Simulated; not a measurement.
Single-point calculation, with input and output: C2H5

The run: single-point calculation of C2H5, multiplicity 4, SMILES [CH2]C. Method and program: CCSD(T)/STO-3G, UHF.

The geometry is that of the parent species in another charge or spin state. The geometry comes from this level: GFN2-xTB.

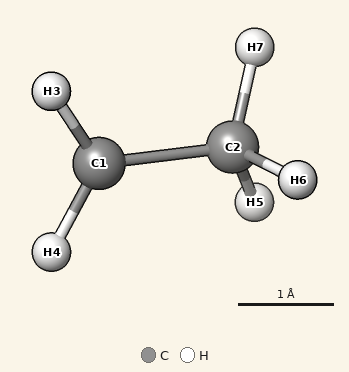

The structure as given in the input (ball-and-stick view, seen at a tilt; atoms are numbered from 1 in the order of the input). Bond lengths as drawn: C–C 1.47 Å and C–H 1.07 to 1.10 Å.

Input
```yaml
crystal:
  periodic: [false, false, false]
  atoms:
    - {symbol: C, position_ang: [-0.125610, -0.841030, 0.088540]}
    - {symbol: C, position_ang: [0.094360, 0.600370, -0.103760]}
    - {symbol: H, position_ang: [-1.119430, -1.242830, 0.109160]}
    - {symbol: H, position_ang: [0.692990, -1.489470, 0.330600]}
    - {symbol: H, position_ang: [1.075180, 0.795660, -0.537040]}
    - {symbol: H, position_ang: [0.058050, 1.141370, 0.852740]}
    - {symbol: H, position_ang: [-0.675560, 1.035940, -0.740230]}
basis:
  gaussian:
    orbitals: STO-3G
magnetization:
  spin_polarized: true
  initial_magnetization: 3
correlation:
  method: ccsd_t
  frozen_orbitals: {C: 1, H: 0}
accuracy: high
scf:
  omitted_lower_state_checks: [cluster_reference, increment]
```

Hardware: 1 thread of Arm Neoverse V1, 24 GiB of memory available, shared host.

Launch command:
```bash
dft run run.yaml --threads 1 --pin off --max-ram 2610MiB --events-out events.jsonl --progress --plain --runs-dir runs
```

The program's output
```
Functional definition: HF
  name "HF"
  exchange = exact_x
  correlation = 0
these checks for a lower state are left out or cut short: cluster_reference, increment
254 factors; integrals over basis functions are off by at most 1.4e-8 eV
mean field evaluation 1: about -2092.1812 eV, gradient 1.2e1 eV
mean field evaluation 2: about -2092.3772 eV, gradient 1.2e1 eV
mean field evaluation 4: about -2094.5947 eV, gradient 3.1e0 eV
mean field evaluation 8: about -2095.2809 eV, gradient 5.4e-1 eV
mean field evaluation 16: about -2096.3741 eV, gradient 6.1e-2 eV
mean field evaluation 32: about -2096.2489 eV, gradient 4.8e-7 eV
mean field evaluation 64: about -2095.0860 eV, gradient 4.1e-2 eV
mean field -2096.37418000 eV, -77.0403301416 hartree, gradient 3.0e-8 eV, S^2 3.761545; 5 other end points of the search recorded, 0 dependent functions left out
2 core orbitals not correlated: weight in the atoms' cores, before any rotation towards them, 1.000 or more for the frozen orbitals, at most 0.000 for the correlated occupied ones
reference -2096.37418000 eV, -77.0403301416 hartree; 8, 5 occupied and 5, 8 virtual orbitals, 254 factors
second order -2.07061702 eV of doubles, -0.00000000 eV of singles
cycle   1  -2.60312426 eV  change   -5.3e-1 eV  update   5.7e-2
cycle   2  -2.90176438 eV  change   -3.0e-1 eV  update   2.8e-2
cycle   3  -2.93959120 eV  change   -3.8e-2 eV  update   1.5e-2
cycle   4  -2.95951189 eV  change   -2.0e-2 eV  update   1.2e-2
cycle   5  -2.97327938 eV  change   -1.4e-2 eV  update   9.7e-3
cycle   6  -2.98654364 eV  change   -1.3e-2 eV  update   8.7e-3
cycle   7  -2.99960143 eV  change   -1.3e-2 eV  update   8.1e-3
cycle   8  -3.00381082 eV  change   -4.2e-3 eV  update   7.8e-3
cycle   9  -3.00643225 eV  change   -2.6e-3 eV  update   7.8e-3
cycle  10  -3.00770291 eV  change   -1.3e-3 eV  update   7.8e-3
cycle  11  -2.98355001 eV  change    2.4e-2 eV  update   7.9e-3
cycle  12  -2.95744848 eV  change    2.6e-2 eV  update   7.0e-3
cycle  13  -2.94573256 eV  change    1.2e-2 eV  update   6.0e-3
cycle  14  -2.93976981 eV  change    6.0e-3 eV  update   5.2e-3
cycle  15  -2.93757198 eV  change    2.2e-3 eV  update   4.8e-3
cycle  16  -2.92949307 eV  change    8.1e-3 eV  update   4.3e-3
cycle  17  -2.92968540 eV  change   -1.9e-4 eV  update   3.7e-3
cycle  18  -2.93472114 eV  change   -5.0e-3 eV  update   3.3e-3
cycle  19  -2.93579580 eV  change   -1.1e-3 eV  update   2.8e-3
cycle  20  -2.93535653 eV  change    4.4e-4 eV  update   2.5e-3
cycle  21  -2.93342749 eV  change    1.9e-3 eV  update   2.1e-3
cycle  22  -2.93274071 eV  change    6.9e-4 eV  update   1.7e-3
cycle  23  -2.93378283 eV  change   -1.0e-3 eV  update   1.4e-3
cycle  24  -2.93433641 eV  change   -5.5e-4 eV  update   9.3e-4
cycle  25  -2.93416768 eV  change    1.7e-4 eV  update   6.3e-4
cycle  26  -2.93371676 eV  change    4.5e-4 eV  update   4.1e-4
cycle  27  -2.93368945 eV  change    2.7e-5 eV  update   3.1e-4
cycle  28  -2.93408684 eV  change   -4.0e-4 eV  update   2.0e-4
cycle  29  -2.93422124 eV  change   -1.3e-4 eV  update   1.3e-4
cycle  30  -2.93424993 eV  change   -2.9e-5 eV  update   1.1e-4
cycle  31  -2.93428949 eV  change   -4.0e-5 eV  update   8.7e-5
cycle  32  -2.93429922 eV  change   -9.7e-6 eV  update   6.8e-5
cycle  33  -2.93428440 eV  change    1.5e-5 eV  update   5.2e-5
cycle  34  -2.93425671 eV  change    2.8e-5 eV  update   3.7e-5
cycle  35  -2.93425127 eV  change    5.4e-6 eV  update   2.7e-5
cycle  36  -2.93424746 eV  change    3.8e-6 eV  update   2.6e-5
cycle  37  -2.93424094 eV  change    6.5e-6 eV  update   2.5e-5
cycle  38  -2.93423965 eV  change    1.3e-6 eV  update   2.5e-5
cycle  39  -2.93424469 eV  change   -5.0e-6 eV  update   2.5e-5
cycle  40  -2.93424776 eV  change   -3.1e-6 eV  update   2.5e-5
cycle  41  -2.93425665 eV  change   -8.9e-6 eV  update   2.4e-5
cycle  42  -2.93427782 eV  change   -2.1e-5 eV  update   2.4e-5
cycle  43  -2.93431152 eV  change   -3.4e-5 eV  update   2.2e-5
cycle  44  -2.93435801 eV  change   -4.6e-5 eV  update   2.1e-5
cycle  45  -2.93440739 eV  change   -4.9e-5 eV  update   1.8e-5
cycle  46  -2.93446270 eV  change   -5.5e-5 eV  update   1.4e-5
cycle  47  -2.93448216 eV  change   -1.9e-5 eV  update   1.1e-5
cycle  48  -2.93448354 eV  change   -1.4e-6 eV  update   9.1e-6
cycle  49  -2.93448494 eV  change   -1.4e-6 eV  update   8.1e-6
cycle  50  -2.93449355 eV  change   -8.6e-6 eV  update   7.5e-6
cycle  51  -2.93450446 eV  change   -1.1e-5 eV  update   6.8e-6
cycle  52  -2.93450784 eV  change   -3.4e-6 eV  update   5.9e-6
cycle  53  -2.93450610 eV  change    1.7e-6 eV  update   5.1e-6
cycle  54  -2.93450758 eV  change   -1.5e-6 eV  update   4.3e-6
cycle  55  -2.93450999 eV  change   -2.4e-6 eV  update   3.6e-6
cycle  56  -2.93451103 eV  change   -1.0e-6 eV  update   3.2e-6
cycle  57  -2.93451163 eV  change   -6.0e-7 eV  update   2.9e-6
cycle  58  -2.93451373 eV  change   -2.1e-6 eV  update   2.8e-6
cycle  59  -2.93451564 eV  change   -1.9e-6 eV  update   2.7e-6
cycle  60  -2.93451589 eV  change   -2.5e-7 eV  update   2.6e-6
cycle  61  -2.93451549 eV  change    4.0e-7 eV  update   2.5e-6
cycle  62  -2.93451554 eV  change   -4.3e-8 eV  update   2.5e-6
cycle  63  -2.93451691 eV  change   -1.4e-6 eV  update   2.5e-6
cycle  64  -2.93451915 eV  change   -2.2e-6 eV  update   2.4e-6
cycle  65  -2.93452070 eV  change   -1.5e-6 eV  update   2.4e-6
cycle  66  -2.93452182 eV  change   -1.1e-6 eV  update   2.4e-6
cycle  67  -2.93452259 eV  change   -7.7e-7 eV  update   2.3e-6
cycle  68  -2.93452345 eV  change   -8.6e-7 eV  update   2.3e-6
cycle  69  -2.93452312 eV  change    3.2e-7 eV  update   2.3e-6
cycle  70  -2.93452309 eV  change    3.4e-8 eV  update   2.3e-6
cycle  71  -2.93452311 eV  change   -2.3e-8 eV  update   2.3e-6
cycle  72  -2.93452304 eV  change    7.4e-8 eV  update   2.3e-6
cycle  73  -2.93452280 eV  change    2.4e-7 eV  update   2.3e-6
cycle  74  -2.93452346 eV  change   -6.7e-7 eV  update   2.3e-6
cycle  75  -2.93452483 eV  change   -1.4e-6 eV  update   2.3e-6
cycle  76  -2.93452548 eV  change   -6.5e-7 eV  update   2.3e-6
cycle  77  -2.93452636 eV  change   -8.8e-7 eV  update   2.3e-6
cycle  78  -2.93452839 eV  change   -2.0e-6 eV  update   2.2e-6
cycle  79  -2.93452933 eV  change   -9.4e-7 eV  update   2.2e-6
cycle  80  -2.93452977 eV  change   -4.4e-7 eV  update   2.2e-6
cycle  81  -2.93452979 eV  change   -2.4e-8 eV  update   2.2e-6
cycle  82  -2.93452963 eV  change    1.6e-7 eV  update   2.2e-6
cycle  83  -2.93452957 eV  change    6.2e-8 eV  update   2.2e-6
cycle  84  -2.93452882 eV  change    7.5e-7 eV  update   2.2e-6
cycle  85  -2.93452850 eV  change    3.2e-7 eV  update   2.1e-6
cycle  86  -2.93453050 eV  change   -2.0e-6 eV  update   2.1e-6
cycle  87  -2.93453598 eV  change   -5.5e-6 eV  update   1.9e-6
cycle  88  -2.93453829 eV  change   -2.3e-6 eV  update   1.4e-6
cycle  89  -2.93454059 eV  change   -2.3e-6 eV  update   1.2e-6
cycle  90  -2.93454251 eV  change   -1.9e-6 eV  update   1.0e-6
cycle  91  -2.93454349 eV  change   -9.8e-7 eV  update   9.1e-7
cycle  92  -2.93454522 eV  change   -1.7e-6 eV  update   8.3e-7
cycle  93  -2.93454782 eV  change   -2.6e-6 eV  update   6.7e-7
cycle  94  -2.93455022 eV  change   -2.4e-6 eV  update   5.2e-7
cycle  95  -2.93455109 eV  change   -8.7e-7 eV  update   4.2e-7
cycle  96  -2.93455141 eV  change   -3.2e-7 eV  update   3.3e-7
cycle  97  -2.93455133 eV  change    8.6e-8 eV  update   2.1e-7
cycle  98  -2.93455099 eV  change    3.4e-7 eV  update   1.8e-7
cycle  99  -2.93455059 eV  change    4.0e-7 eV  update   1.4e-7
cycle 100  -2.93455039 eV  change    2.0e-7 eV  update   1.1e-7
cycle 101  -2.93455027 eV  change    1.2e-7 eV  update   9.4e-8
cycle 102  -2.93455022 eV  change    5.6e-8 eV  update   8.9e-8
cycle 103  -2.93455012 eV  change    9.7e-8 eV  update   8.7e-8
cycle 104  -2.93455004 eV  change    7.4e-8 eV  update   8.5e-8
cycle 105  -2.93455005 eV  change   -1.6e-9 eV  update   8.4e-8
cycle 106  -2.93455004 eV  change    3.8e-9 eV  update   8.4e-8
cycle 107  -2.93455004 eV  change   1.2e-10 eV  update   8.4e-8
cycle 108  -2.93455004 eV  change   -1.9e-9 eV  update   8.4e-8
cycle 109  -2.93455003 eV  change    1.0e-8 eV  update   8.4e-8
cycle 110  -2.93455002 eV  change    1.5e-8 eV  update   8.4e-8
cycle 111  -2.93455001 eV  change    7.6e-9 eV  update   8.3e-8
cycle 112  -2.93455001 eV  change    2.9e-9 eV  update   8.2e-8
cycle 113  -2.93455008 eV  change   -6.9e-8 eV  update   8.2e-8
cycle 114  -2.93455018 eV  change   -1.1e-7 eV  update   8.0e-8
cycle 115  -2.93455040 eV  change   -2.2e-7 eV  update   7.6e-8
cycle 116  -2.93455053 eV  change   -1.3e-7 eV  update   6.9e-8
cycle 117  -2.93455063 eV  change   -1.1e-7 eV  update   6.4e-8
cycle 118  -2.93455081 eV  change   -1.7e-7 eV  update   6.0e-8
cycle 119  -2.93455089 eV  change   -7.9e-8 eV  update   4.6e-8
cycle 120  -2.93455088 eV  change    4.0e-9 eV  update   3.4e-8
cycle 121  -2.93455087 eV  change    1.4e-8 eV  update   2.6e-8
cycle 122  -2.93455085 eV  change    1.4e-8 eV  update   2.3e-8
cycle 123  -2.93455084 eV  change    9.3e-9 eV  update   1.9e-8
cycle 124  -2.93455083 eV  change    1.0e-8 eV  update   1.1e-8
cycle 125  -2.93455083 eV  change    5.1e-9 eV  update   6.9e-9
cycle 126  -2.93455083 eV  change  -8.4e-10 eV  update   5.4e-9
cycle 127  -2.93455083 eV  change   -1.2e-9 eV  update   4.4e-9
cycle 128  -2.93455083 eV  change   -1.8e-9 eV  update   3.9e-9
cycle 129  -2.93455083 eV  change   -2.1e-9 eV  update   3.5e-9
cycle 130  -2.93455084 eV  change   -1.9e-9 eV  update   3.3e-9
cycle 131  -2.93455084 eV  change   -1.9e-9 eV  update   3.2e-9
cycle 132  -2.93455084 eV  change   -1.3e-9 eV  update   3.1e-9
cycle 133  -2.93455084 eV  change  -7.7e-11 eV  update   3.1e-9
cycle 134  -2.93455084 eV  change   3.2e-10 eV  update   3.1e-9
cycle 135  -2.93455084 eV  change  -5.4e-11 eV  update   3.1e-9
cycle 136  -2.93455084 eV  change  -5.1e-11 eV  update   3.1e-9
cycle 137  -2.93455084 eV  change  -9.6e-11 eV  update   3.1e-9
cycle 138  -2.93455084 eV  change   1.3e-10 eV  update   3.1e-9
cycle 139  -2.93455084 eV  change  -6.3e-10 eV  update   3.1e-9
cycle 140  -2.93455084 eV  change  -1.8e-11 eV  update   3.1e-9
cycle 141  -2.93455084 eV  change   8.5e-10 eV  update   3.1e-9
cycle 142  -2.93455084 eV  change   -1.8e-9 eV  update   3.1e-9
cycle 143  -2.93455084 eV  change  -5.9e-10 eV  update   3.0e-9
cycle 144  -2.93455084 eV  change   -1.6e-9 eV  update   3.0e-9
cycle 145  -2.93455085 eV  change   -4.9e-9 eV  update   2.9e-9
cycle 146  -2.93455085 eV  change   -2.4e-9 eV  update   2.8e-9
cycle 147  -2.93455085 eV  change   -1.8e-9 eV  update   2.8e-9
cycle 148  -2.93455085 eV  change  -4.8e-10 eV  update   2.7e-9
cycle 149  -2.93455085 eV  change  -2.8e-10 eV  update   2.7e-9
cycle 150  -2.93455085 eV  change  -2.1e-10 eV  update   2.7e-9
cycle 151  -2.93455085 eV  change   6.5e-11 eV  update   2.7e-9
cycle 152  -2.93455085 eV  change  -1.5e-10 eV  update   2.7e-9
cycle 153  -2.93455085 eV  change   2.2e-10 eV  update   2.7e-9
cycle 154  -2.93455085 eV  change   4.2e-10 eV  update   2.7e-9
cycle 155  -2.93455085 eV  change    1.7e-9 eV  update   2.6e-9
cycle 156  -2.93455085 eV  change   5.9e-10 eV  update   2.6e-9
cycle 157  -2.93455085 eV  change   2.0e-10 eV  update   2.6e-9
cycle 158  -2.93455085 eV  change   3.9e-11 eV  update   2.6e-9
cycle 159  -2.93455085 eV  change  -3.8e-11 eV  update   2.6e-9
cycle 160  -2.93455085 eV  change   1.5e-10 eV  update   2.6e-9
cycle 161  -2.93455085 eV  change  -5.4e-10 eV  update   2.6e-9
cycle 162  -2.93455085 eV  change   2.0e-10 eV  update   2.5e-9
cycle 163  -2.93455085 eV  change   1.3e-11 eV  update   2.5e-9
cycle 164  -2.93455085 eV  change   1.7e-10 eV  update   2.6e-9
cycle 165  -2.93455085 eV  change  -2.6e-10 eV  update   2.5e-9
cycle 166  -2.93455085 eV  change   1.1e-10 eV  update   2.5e-9
cycle 167  -2.93455085 eV  change  -4.7e-11 eV  update   2.5e-9
cycle 168  -2.93455085 eV  change   1.5e-11 eV  update   2.5e-9
cycle 169  -2.93455085 eV  change   6.4e-12 eV  update   2.5e-9
cycle 170  -2.93455085 eV  change  -3.6e-10 eV  update   2.5e-9
cycle 171  -2.93455085 eV  change   -1.0e-9 eV  update   2.5e-9
cycle 172  -2.93455085 eV  change  -3.8e-10 eV  update   2.5e-9
cycle 173  -2.93455085 eV  change  -1.0e-10 eV  update   2.5e-9
cycle 174  -2.93455085 eV  change   -1.0e-9 eV  update   2.4e-9
cycle 175  -2.93455086 eV  change   -2.3e-9 eV  update   2.2e-9
cycle 176  -2.93455086 eV  change   -4.4e-9 eV  update   2.1e-9
cycle 177  -2.93455086 eV  change   -1.6e-9 eV  update   1.8e-9
cycle 178  -2.93455087 eV  change   -7.6e-9 eV  update   1.7e-9
cycle 179  -2.93455087 eV  change   -5.7e-9 eV  update   1.2e-9
cycle 180  -2.93455088 eV  change   -4.1e-9 eV  update  9.2e-10
cycle 181  -2.93455088 eV  change   -1.2e-9 eV  update  5.5e-10
perturbative correction -0.09099306 eV, -0.0033439334 hartree
Total energy: -2099.39972395 eV, -77.1515168308 hartree
Checks for a lower state left out: cluster_reference, increment
```

Results in brief

| quantity | value |
| --- | --- |
| outcome | converged |
| total energy | −77.151517 hartree |
| SCF energy | −77.040330 hartree |
| MP2 energy | −77.116424 hartree |
| CCSD energy | −77.148173 hartree |
| correlation energy | −0.111187 hartree |
| (T) correction | −0.003344 hartree |
| basis functions | 15 |
| T1 diagnostic | 0.054 |
| ⟨S²⟩ | 3.762 |
| SCF solution under orbital rotations | stable |
| wall time | 0.6 s |
| peak memory | 0.081 GiB |
